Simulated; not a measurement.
**SnH4N2Cl2: from the start to rest**

Aim: in SnH4N2Cl2, a structure type of another compound, with these elements put in, relax cell and atoms, then read levels, charges and fields where it ends.

Computed, not measured: unnamed code, DFT, r2SCAN, no spin polarisation, plane waves, PAW.

## (1) The system as given

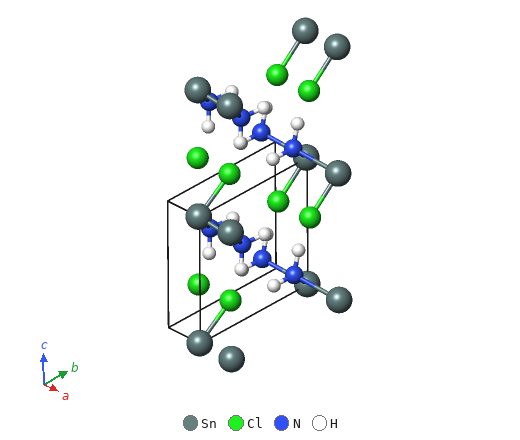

The cell, seen slightly off an axis (tin teal, chlorine green, nitrogen blue, hydrogen white). 2×1×2 cells are drawn.

Cell: a = 3.775 Å, b = 6.432 Å, c = 5.619 Å, α = 73.16°, β = 91.17°, γ = 107.99°. Nearest neighbours (Å) of the first eight atoms: Sn1: 2 Cl at 2.29 to 2.30, 4 N at 2.48 to 2.50; Cl2: 1 H at 2.22, 1 Sn at 2.29; Cl3: 1 H at 2.11, 1 Sn at 2.30; N4: 2 H at 1.10 to 1.11; N5: 2 H at 1.07 to 1.11; H6: 1 N at 1.10; H7: 1 N at 1.11; H8: 1 N at 1.11.

As a file:

```
Sn Cl N H
1.0
    -0.03004    3.77500    0.03057
     6.13269   -1.93695   -0.07904
     1.61992   -0.05829   -5.38038
Sn Cl N H
1 2 2 4
Direct
  0.98535 0.99765 0.00275
  0.88433 0.76467 0.75069
  0.12981 0.24381 0.24291
  0.59078 0.21932 0.75707
  0.37108 0.76394 0.23216
  0.60108 0.20570 0.56728
  0.40782 0.79511 0.41719
  0.69619 0.39823 0.76489
  0.30725 0.59399 0.21853
```

It starts from an earlier solution of the starting cell (checkpoint.read).

## (2) The relaxation

Contents of input.yaml:

```yaml
crystal:
  lattice:
    - [-0.03004429, 3.77500437, 0.03057398]
    - [6.13268794, -1.93694726, -0.07904116]
    - [1.61991702, -0.0582918, -5.38038123]
  atoms:
    - { symbol: Sn, position: [0.985353, 0.997646, 0.00275] }
    - { symbol: Cl, position: [0.884332, 0.764665, 0.750686] }
    - { symbol: Cl, position: [0.129806, 0.243808, 0.242908] }
    - { symbol: "N", position: [0.590781, 0.21932, 0.757073] }
    - { symbol: "N", position: [0.371077, 0.763938, 0.232161] }
    - { symbol: H, position: [0.60108, 0.2057, 0.567276] }
    - { symbol: H, position: [0.407821, 0.795108, 0.417189] }
    - { symbol: H, position: [0.696185, 0.398234, 0.764889] }
    - { symbol: H, position: [0.307254, 0.593993, 0.218528] }
kpoints:
  mp_grid: { grid: [5, 3, 4], shift: [0.5, 0.5, 0.5] }
magnetization:
  spin_polarized: false
scf:
  occupations: { method: fermi_dirac, width: 0.0546 }
  lower_state_search: "off"
hamiltonian:
  pseudopotentials: { kind: paw }
  xc: r2scan
basis:
  ecutwfc: 500
  fft_grid_basis: typed
relax:
  max_steps: 60
  cell: { p_target: 0.0 }
output:
  forces: true
  stress: true
  eigenvalues: true
  populations: true
  elf: true
  write_potential: true
  volumetric_format: npy
  dos:
    e_range: [-12, 8]
    de: 0.05
    projected: { site_lists: { Cl: [Cl], H: [H], "N": ["N"], Sn: [Sn] } }
  write_density: true
  bader: false
checkpoint:
  read: saved_state
```

The run is started by

```bash
dft run input.yaml --threads 2 --pin off --max-ram 3584MiB --backend cpu --events-out ev --progress --plain --runs-dir out
```

Output, shortened:

```text
Warning: RAYON_NUM_THREADS=2 ignored (pool sized by the plan → 2); use --threads N
[...]
Pseudopotentials: kind: paw
Pseudopotential: Sn, paw, valence charge 14, recommended cutoff 500 eV (meta_gga), Sn.paw
Pseudopotential: Cl, paw, valence charge 7, recommended cutoff 500 eV (meta_gga), Cl.paw
Pseudopotential: N, paw, valence charge 5, recommended cutoff 500 eV (meta_gga), N.paw
Pseudopotential: H, paw, valence charge 1, recommended cutoff 500 eV (meta_gga), H.paw
Functional definition: r2SCAN
[...]
Crystal: 9 atoms, lattice volume = 123.849 Å³
Basis set: ecut = 500 eV, 3157 PW (Γ), exchange–correlation on 120×192×180 points (64 copies of the dense FFT grid, shifted against one another)
Bands: 30, of which v1, the nominal top of the filled ones, is band 21 counted from 1 (20 counted from 0)
Symmetry: 1 space group operations
Space group: P1 (ITA 1), of the structure as read, at distance tolerance 5.0e-5 Å
k-points: 30 of 60 (time reversal used)
[...]
SCF iter   1: F=-9042.529443 eV  HF=-9042.512145 eV  |F-HF|=1.73e-2  |Δ(HF+E_count)|=         —  Δρ=4.96e-4  dr2=1.49e-4  dr2_τ=1.72e-3  ethr=6.98e-7  ⟨swp⟩=3.3  Hψ=7235  notcnv=0
[...]
relax step   1: F+E_penalty+E_count = -9042.52984422 eV  Δ(F+E_penalty+E_count) = +0.000e0 eV  max|allowed force component| = 2.981e0 eV/Å  Δτ_max = 0.0000 Å  P = -8.025 GPa  Ω = 123.849 Å³  (6 SCF iters, dr2 threshold 1.00e-7 eV, accepted)
[...]
relax step   3: F+E_penalty+E_count = -9044.66982670 eV  Δ(F+E_penalty+E_count) = -3.846e-1 eV  max|allowed force component| = 7.825e-1 eV/Å  Δτ_max = 0.0871 Å  P = +0.846 GPa  Ω = 112.572 Å³  energy of the carried Pulay correction = +2.941e-3 eV  (7 SCF iters, dr2 threshold 9.00e-7 eV, accepted)
[...]
relax step   5: F+E_penalty+E_count = -9044.80769159 eV  Δ(F+E_penalty+E_count) = -8.018e-2 eV  max|allowed force component| = 1.430e-1 eV/Å  Δτ_max = 0.1537 Å  P = +0.303 GPa  Ω = 120.920 Å³  energy of the carried Pulay correction = +7.378e-4 eV  (7 SCF iters, dr2 threshold 9.00e-7 eV, accepted)
[...]
relax step   7: F+E_penalty+E_count = -9044.84586588 eV  Δ(F+E_penalty+E_count) = -1.991e-2 eV  max|allowed force component| = 7.867e-2 eV/Å  Δτ_max = 0.0900 Å  P = +0.189 GPa  Ω = 119.242 Å³  energy of the carried Pulay correction = +1.168e-3 eV  (7 SCF iters, dr2 threshold 9.00e-7 eV, accepted)
[...]
relax step   9: F+E_penalty+E_count = -9044.84966113 eV  Δ(F+E_penalty+E_count) = -4.123e-4 eV  max|allowed force component| = 1.238e-2 eV/Å  Δτ_max = 0.0146 Å  P = +0.059 GPa  Ω = 119.906 Å³  energy of the carried Pulay correction = +9.972e-4 eV  (7 SCF iters, dr2 threshold 3.91e-8 eV, accepted)
relax step  10: F+E_penalty+E_count = -9044.84978899 eV  Δ(F+E_penalty+E_count) = -1.279e-4 eV  max|allowed force component| = 7.330e-3 eV/Å  Δτ_max = 0.0059 Å  P = -0.005 GPa  Ω = 119.877 Å³  energy of the carried Pulay correction = +1.005e-3 eV  (6 SCF iters, dr2 threshold 4.17e-8 eV, accepted)
```

## (3) More of the same log

The log, continued:

```text
relax step  11: F+E_penalty+E_count = -9044.85251564 eV  Δ(F+E_penalty+E_count) = -2.727e-3 eV  max|allowed force component| = 7.324e-3 eV/Å  Δτ_max = 0.0000 Å  P = +0.042 GPa  Ω = 119.877 Å³  stress off target by 1.31e-1 GPa  SCF on the basis re-selected at this cell (its energy is not comparable with the rows above)  (6 SCF iters)
relax step  12: F+E_penalty+E_count = -9044.85269614 eV  Δ(F+E_penalty+E_count) = -1.805e-4 eV  max|allowed force component| = 6.659e-3 eV/Å  Δτ_max = 0.0124 Å  P = -0.044 GPa  Ω = 120.345 Å³  energy of the carried Pulay correction = -1.384e-4 eV  (6 SCF iters, dr2 threshold 4.29e-8 eV, accepted)
relax step  13: F+E_penalty+E_count = -9044.85280536 eV  Δ(F+E_penalty+E_count) = -1.092e-4 eV  max|allowed force component| = 1.432e-2 eV/Å  Δτ_max = 0.0153 Å  P = -0.032 GPa  Ω = 120.234 Å³  energy of the carried Pulay correction = -1.053e-4 eV  (7 SCF iters, dr2 threshold 1.22e-8 eV, accepted)
relax step  14: F+E_penalty+E_count = -9044.85283659 eV  Δ(F+E_penalty+E_count) = -3.123e-5 eV  max|allowed force component| = 9.677e-3 eV/Å  Δτ_max = 0.0153 Å  P = +0.013 GPa  Ω = 120.231 Å³  energy of the carried Pulay correction = -1.071e-4 eV  (6 SCF iters, dr2 threshold 3.96e-8 eV, accepted)
relax step  15: F+E_penalty+E_count = -9044.85302155 eV  Δ(F+E_penalty+E_count) = -1.850e-4 eV  max|allowed force component| = 1.151e-2 eV/Å  Δτ_max = 0.0115 Å  P = -0.059 GPa  Ω = 120.298 Å³  energy of the carried Pulay correction = -1.281e-4 eV  (6 SCF iters, dr2 threshold 1.06e-8 eV, accepted)
relax step  16: F+E_penalty+E_count = -9044.85387561 eV  Δ(F+E_penalty+E_count) = -8.541e-4 eV  max|allowed force component| = 3.721e-2 eV/Å  Δτ_max = 0.0503 Å  P = -0.214 GPa  Ω = 120.342 Å³  energy of the carried Pulay correction = -1.407e-4 eV  (7 SCF iters, dr2 threshold 2.55e-8 eV, accepted)
relax step  17: F+E_penalty+E_count = -9044.85911323 eV  Δ(F+E_penalty+E_count) = -5.238e-3 eV  max|allowed force component| = 1.383e-1 eV/Å  Δτ_max = 0.1968 Å  P = -0.147 GPa  Ω = 119.603 Å³  energy of the carried Pulay correction = +6.929e-5 eV  (8 SCF iters, dr2 threshold 1.60e-7 eV, accepted)
relax step  18: F+E_penalty+E_count = -9044.87732912 eV  Δ(F+E_penalty+E_count) = -1.822e-2 eV  max|allowed force component| = 2.116e-1 eV/Å  Δτ_max = 0.1932 Å  P = -0.450 GPa  Ω = 116.934 Å³  energy of the carried Pulay correction = +8.715e-4 eV  (7 SCF iters, dr2 threshold 9.00e-7 eV, accepted)
relax step  19: F+E_penalty+E_count = -9044.87504582 eV  Δ(F+E_penalty+E_count) = +2.283e-3 eV  max|allowed force component| = 5.652e-1 eV/Å  Δτ_max = 0.1901 Å  P = +0.383 GPa  Ω = 113.354 Å³  energy of the carried Pulay correction = +1.970e-3 eV  (7 SCF iters, dr2 threshold 9.00e-7 eV, rejected (line search))
relax step  20: F+E_penalty+E_count = -9044.89107779 eV  Δ(F+E_penalty+E_count) = -1.375e-2 eV  max|allowed force component| = 8.042e-2 eV/Å  Δτ_max = 0.0925 Å  P = -0.108 GPa  Ω = 115.018 Å³  energy of the carried Pulay correction = +1.456e-3 eV  (10 SCF iters, accepted)
relax step  21: F+E_penalty+E_count = -9044.88973925 eV  Δ(F+E_penalty+E_count) = +1.339e-3 eV  max|allowed force component| = 2.378e-1 eV/Å  Δτ_max = 0.0943 Å  P = +0.469 GPa  Ω = 113.478 Å³  energy of the carried Pulay correction = +1.931e-3 eV  (6 SCF iters, dr2 threshold 4.04e-7 eV, rejected (line search))
relax step  22: F+E_penalty+E_count = -9044.89361109 eV  Δ(F+E_penalty+E_count) = -2.533e-3 eV  max|allowed force component| = 2.994e-2 eV/Å  Δτ_max = 0.0476 Å  P = -0.056 GPa  Ω = 114.477 Å³  energy of the carried Pulay correction = +1.625e-3 eV  (10 SCF iters, accepted)
relax step  23: F+E_penalty+E_count = -9044.89348770 eV  Δ(F+E_penalty+E_count) = +1.234e-4 eV  max|allowed force component| = 7.615e-2 eV/Å  Δτ_max = 0.0486 Å  P = +0.001 GPa  Ω = 114.017 Å³  energy of the carried Pulay correction = +1.766e-3 eV  (6 SCF iters, dr2 threshold 1.17e-7 eV, rejected (line search))
relax step  24: F+E_penalty+E_count = -9044.89430843 eV  Δ(F+E_penalty+E_count) = -6.973e-4 eV  max|allowed force component| = 2.572e-3 eV/Å  Δτ_max = 0.0208 Å  P = +0.005 GPa  Ω = 114.315 Å³  energy of the carried Pulay correction = +1.675e-3 eV  (9 SCF iters, accepted)
relax step  25: F+E_penalty+E_count = -9044.89437331 eV  Δ(F+E_penalty+E_count) = -6.488e-5 eV  max|allowed force component| = 9.760e-3 eV/Å  Δτ_max = 0.0140 Å  P = +0.017 GPa  Ω = 114.272 Å³  energy of the carried Pulay correction = +1.689e-3 eV  (8 SCF iters, accepted)
relax step  26: F+E_penalty+E_count = -9044.89752990 eV  Δ(F+E_penalty+E_count) = -3.157e-3 eV  max|allowed force component| = 8.839e-3 eV/Å  Δτ_max = 0.0000 Å  P = +0.060 GPa  Ω = 114.272 Å³  stress off target by 1.62e-1 GPa  SCF on the basis re-selected at this cell (its energy is not comparable with the rows above)  (6 SCF iters)
relax step  27: F+E_penalty+E_count = -9044.89720112 eV  Δ(F+E_penalty+E_count) = +3.288e-4 eV  max|allowed force component| = 5.008e-2 eV/Å  Δτ_max = 0.0335 Å  P = -0.009 GPa  Ω = 114.563 Å³  energy of the carried Pulay correction = -9.101e-5 eV  (6 SCF iters, dr2 threshold 6.59e-8 eV, rejected (line search))
relax step  28: F+E_penalty+E_count = -9044.89774586 eV  Δ(F+E_penalty+E_count) = -2.160e-4 eV  max|allowed force component| = 2.066e-3 eV/Å  Δτ_max = 0.0132 Å  P = +0.017 GPa  Ω = 114.438 Å³  energy of the carried Pulay correction = -5.066e-5 eV  (9 SCF iters, accepted)
relax step  29: F+E_penalty+E_count = -9044.89781473 eV  Δ(F+E_penalty+E_count) = -6.887e-5 eV  max|allowed force component| = 8.105e-3 eV/Å  Δτ_max = 0.0150 Å  P = -0.003 GPa  Ω = 114.368 Å³  energy of the carried Pulay correction = -2.831e-5 eV  (8 SCF iters, accepted)
iter 1 solved again at ethr=3.92e-7 eV; its pass at ethr=3.10e-3 eV (dr2=1.65e-4 eV) is discarded
SCF iter   1: F=-9044.897854 eV  HF=-9044.897842 eV  |F-HF|=1.25e-5  |Δ(HF+E_count)|=         —  Δρ=3.44e-5  dr2=3.54e-8  dr2_τ=5.18e-8  ethr=3.92e-7  ⟨swp⟩=3.0  Hψ=7202  notcnv=0
eigensolver tolerance schedule: the retry pair's looser diagonalisation over-reported the residual by 4649.79 of it (diagonalisation noise at 1.43 of the residual, at the tolerance the schedule requests for it); recorded, not acted on — ethr = c·dr2/N_el stays at c = 1.0e-1
preconditioner: auto → Resta (q_TF=auto, 2.309 Å⁻¹)  ε∞=2.5  [insulator: Δε(μ)=3.937 eV  Ē_g=18.326 eV  σ=0.055 eV  W_gap=1.00  n_scr=26 (ndim 8)  ℏωp=22.5 eV  f_vac=0.047  D(μ)=0.00/eV (n_scr^D=0)  ε∞_Penn≈2.5]
SCF iter   2: F=-9044.897855 eV  HF=-9044.897854 eV  |F-HF|=1.10e-6  |Δ(HF+E_count)|=   1.25e-5  Δρ=1.74e-5  dr2=9.49e-9  dr2_τ=1.45e-7  ethr=8.44e-11  ⟨swp⟩=3.2  Hψ=2067  notcnv=0
SCF iter   3: F=-9044.897855 eV  HF=-9044.897855 eV  |F-HF|=2.35e-8  |Δ(HF+E_count)|=   1.08e-6  Δρ=2.75e-6  dr2=6.66e-10  dr2_τ=3.32e-9  ethr=2.26e-11  ⟨swp⟩=2.0  Hψ=1530  notcnv=0
SCF iter   4: F=-9044.897855 eV  HF=-9044.897855 eV  |F-HF|=2.55e-11  |Δ(HF+E_count)|=   2.39e-8  Δρ=3.52e-7  dr2=5.69e-11  dr2_τ=1.73e-11  ethr=1.00e-12  ⟨swp⟩=6.9  Hψ=5150  notcnv=0
SCF 30 converged in 4 iterations: F = -9044.897855 eV  dr2 = 5.69e-11
relax step  30: F+E_penalty+E_count = -9044.89785541 eV  Δ(F+E_penalty+E_count) = -4.067e-5 eV  max|allowed force component| = 8.062e-3 eV/Å  Δτ_max = 0.0000 Å  P = -0.003 GPa  Ω = 114.368 Å³  stress off target by 2.92e-2 GPa  SCF on the basis re-selected at this cell (its energy is not comparable with the rows above)  (4 SCF iters)
basis re-selected at this cell: Δ(F+E_penalty+E_count) = -4.067e-5 eV, ΔP = +0.000 GPa vs the last step (what re-selecting the basis moved, of the pressure what is left beyond the Pulay correction that the steps carried, after the strain that the cell walked since its last selection, with what the two solves' SCF thresholds leave and, on support functions, any second-order correction that the steps lacked; it is no measure of the basis error at this ecutwfc). This SCF's stress stands 2.92e-2 GPa from its target on what of the cell is left free (relax.cell.stress_tol is 5.00e-2 GPa) and its largest allowed force component is 8.06e-3 eV/Å (relax.f_tol is 1.00e-2 eV/Å): within both
SCF converged after 4 iterations
Free energy (F): -9044.897855 eV
Harris-Foulkes:  -9044.897855 eV  (|F-HF|=2.55e-11)
Internal energy: -9044.897855 eV  (E = F + TS)
E sigma→0 (E₀):  -9044.897855 eV
Fermi energy:    4.683984 eV
--- Per-component energies (eV) ---
  E_band       = -285.722395
  E_kinetic    = 829.601732
  E_local      = -2781.687674  (includes V_loc(G=0)·N_el)
  E_nonlocal   = 123.994930
  E_hartree    = 1256.135001
  E_xc         = -734.685042
  E_vxc        = -590.189931  (∫ρ·V_xc dr)
  E_paw        = -5763.386321  (= ΣΔE_a)
  E_vpaw       = -413.233447  (= ΣTr[D̂ρ^β])
  E_aug_tail   = -0.001743  (compensation charges beyond the density's cutoff)
  E_vtau       = 33.523433  (kinetic-family band-sum trace: ∫τ·v_τ [+ j·A + Jᵃ·Aᵃ] dr)
  E_ewald      = -1975.272114
  E_core_change = 0.403377  (= ΣΔE_core)
  E_smearing   = -0.000000  (= −TS)
  E_closure    = 0.000000  (closes the sum)
  Σ components = -9044.897855   (vs F -9044.897855, Δ=0.00e0)
--- Forces (eV/Å), atoms counted from 1 ---
  atom   1  Sn    -0.00140114    -0.00022863     0.00036239
  atom   2  Cl     0.00142119     0.00024791     0.00024979
  atom   3  Cl    -0.00227650    -0.00028542     0.00019892
  atom   4  N     -0.00455547    -0.00009359    -0.00806302
  atom   5  N      0.00687702    -0.00010315     0.00726370
  atom   6  H     -0.00044381     0.00042785    -0.00086224
  atom   7  H      0.00022910    -0.00019964     0.00062224
  atom   8  H     -0.00124734     0.00061523    -0.00008728
  atom   9  H      0.00137271    -0.00027116     0.00030331
  max |Σ_I F_I| component: 1.09e-4 eV/Å
--- Stress (GPa, compression-positive) ---
       -0.008800      -0.002609      -0.016425
       -0.002604       0.015508       0.010291
       -0.016423       0.010292      -0.014415
  P = ⅓ Tr σ = -0.0026 GPa (-0.026 kbar)
--- Band table (eV; the first three rows and the last of 30) ---
  k-point 0: bands = ["-18.3881", "-18.1296", "-18.1147", "-18.0855", "-18.0733", "-13.9070", "-13.2541", "-11.2148", "-10.9701", "-4.4803", "-3.7201", "-3.5611", "-0.5779", "0.0152", "0.2471", "1.1542", "1.4071", "2.1020", "2.2008", "2.5579", "2.6537", "6.6940", "9.3488", "9.7077", "9.8942", "12.7011", "12.8144", "13.1244", "13.3365", "14.2308"]
  k-point 1: bands = ["-18.3890", "-18.1296", "-18.1145", "-18.0856", "-18.0733", "-13.8439", "-13.2769", "-11.2773", "-11.0223", "-4.3187", "-3.6695", "-3.3621", "-0.6426", "-0.1838", "0.1498", "0.9775", "1.3845", "1.9388", "2.2160", "2.5538", "2.6594", "7.2077", "9.3485", "9.9769", "10.5220", "12.1458", "13.0011", "13.1954", "13.3228", "13.9429"]
  k-point 2: bands = ["-18.3890", "-18.1296", "-18.1145", "-18.0856", "-18.0733", "-13.8357", "-13.2886", "-11.2705", "-11.0257", "-4.3204", "-3.6955", "-3.3299", "-0.7035", "-0.0013", "0.1205", "1.1993", "1.2686", "1.6351", "2.2043", "2.5638", "2.6770", "7.0606", "9.5072", "10.3819", "11.0458", "11.6921", "12.5178", "13.1621", "13.6456", "13.9994"]
  k-point 29: bands = ["-18.3949", "-18.2586", "-18.1225", "-18.1042", "-17.9667", "-13.4359", "-12.6326", "-10.9762", "-10.8612", "-3.9658", "-3.6150", "-3.1113", "-2.9899", "-1.1024", "0.2306", "0.4664", "0.9787", "1.0356", "1.8227", "2.0095", "2.2361", "7.4221", "9.7519", "10.1244", "10.6134", "11.2281", "12.6856", "13.1028", "13.1386", "13.3774"]
--- Relaxed structure (27 steps of the walk, 23 accepted, 3 SCFs on fresh bases) ---
  F+E_penalty+E_count = -9044.89785541 eV   max|allowed force component| = 8.062e-3 eV/Å   (the final SCF, on the basis selected at the relaxed cell)
  cell:  # Å, volume = 114.3682 Å³
    - [0.4971744970986589, 3.343698365591888, 0.12421147418974814]
    - [5.773389592198098, -0.867157078782819, 0.31431920214885695]
    - [1.1965327010740672, 0.04055858849946817, -5.723616103283677]
  atoms:
    - { symbol: Sn, position: [0.9970853110666279, 0.9980679205184618, -0.005151267669396942] }
    - { symbol: Cl, position: [0.997398637659539, 0.7216339635046515, 0.7185398687866644] }
    - { symbol: Cl, position: [-0.003190764185752964, 0.274506419303737, 0.2711415502397155] }
    - { symbol: N, position: [0.49724329732186207, 0.18078154324768694, 0.8121042402577473] }
    - { symbol: N, position: [0.49690708738904826, 0.8152961153538593, 0.17755042807455296] }
    - { symbol: H, position: [0.49762483580341854, 0.16908583699371207, 0.6397763863260606] }
    - { symbol: H, position: [0.4965078706921034, 0.826952242574984, 0.34988700921420485] }
    - { symbol: H, position: [0.4969470361206355, 0.35313468776588397, 0.8238225199902187] }
    - { symbol: H, position: [0.49716568813251794, 0.6429532707370241, 0.16578926478023165] }
--- Löwdin populations: 9 sites ---
  site symbol       q [e]
     0     Sn     12.5302
     1     Cl      7.4519
     2     Cl      7.4518
     3      N      5.7886
     4      N      5.7886
     5      H      0.6805
     6      H      0.6806
     7      H      0.6806
     8      H      0.6806
  spilling = 0.006349 (of n_electrons = 42.000000)
```

Run time: 6.7 min. Hardware: 2 threads of Intel Xeon Platinum 8488C (Sapphire Rapids), shared host; peak memory 0.73 GiB.

Relaxation path, one in 2:

```
step  energy from step 1 (eV/cell)  largest force component (eV/Å)  pressure (GPa)  volume (Å³)
   1                        0.0000                          2.9811           -8.02       123.85
   3                       -2.1400                          0.7825            0.85       112.57
   5                       -2.2778                          0.1430            0.30       120.92
   7                       -2.3160                          0.0787            0.19       119.24
   9                       -2.3198                          0.0124            0.06       119.91
  11                       -2.3227                          0.0073            0.04       119.88
  13                       -2.3230                          0.0143           -0.03       120.23
  15                       -2.3232                          0.0115           -0.06       120.30
  17                       -2.3293                          0.1383           -0.15       119.60
 19x                       -2.3452                          0.5652            0.38       113.35
 21x                       -2.3599                          0.2378            0.47       113.48
 23x                       -2.3636                          0.0761            0.00       114.02
  25                       -2.3645                          0.0098            0.02       114.27
 27x                       -2.3674                          0.0501           -0.01       114.56
  29                       -2.3680                          0.0081            0.00       114.37
  30                       -2.3680                          0.0081            0.00       114.37
```

Step 1 is the start. Steps 11, 26, 30 repeat the geometry before on a plane-wave basis chosen anew for that cell, so the energy can jump there without any move; the table keeps such jumps. 4 steps were tried and not accepted (marked x).

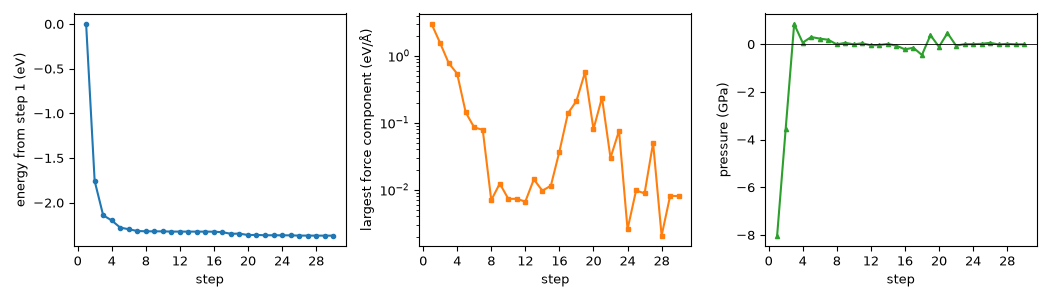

How energy and force, and the pressure, went from step to step.

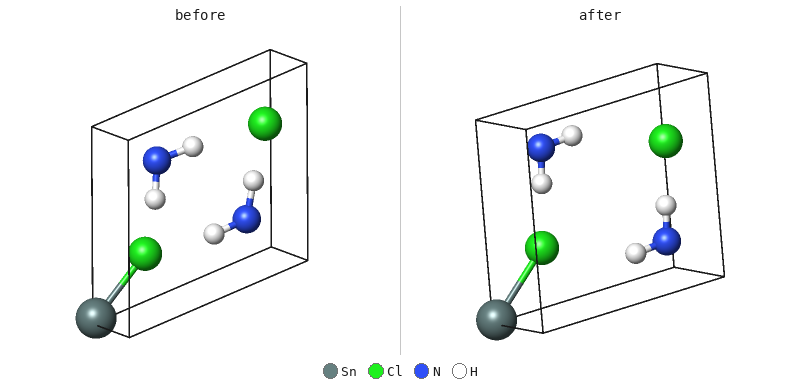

Before and after, at one scale. Each atom of the cell is drawn once.

| input's cell | before | after | change |
| --- | --- | --- | --- |
| a (Å) | 3.775 | 3.383 | -10.4 % |
| b (Å) | 6.432 | 5.847 | -9.1 % |
| c (Å) | 5.619 | 5.847 | +4.1 % |
| α (°) | 73.16 | 81.47 | +8.31° |
| β (°) | 91.17 | 89.94 | -1.23° |
| γ (°) | 107.99 | 89.97 | -18.02° |
| volume (Å³/atom) | 13.76 | 12.71 | -7.7 % |

The atom that moved most is H8, by 0.78 Å, apart from the change of the cell.

[end of part 1 of 2]
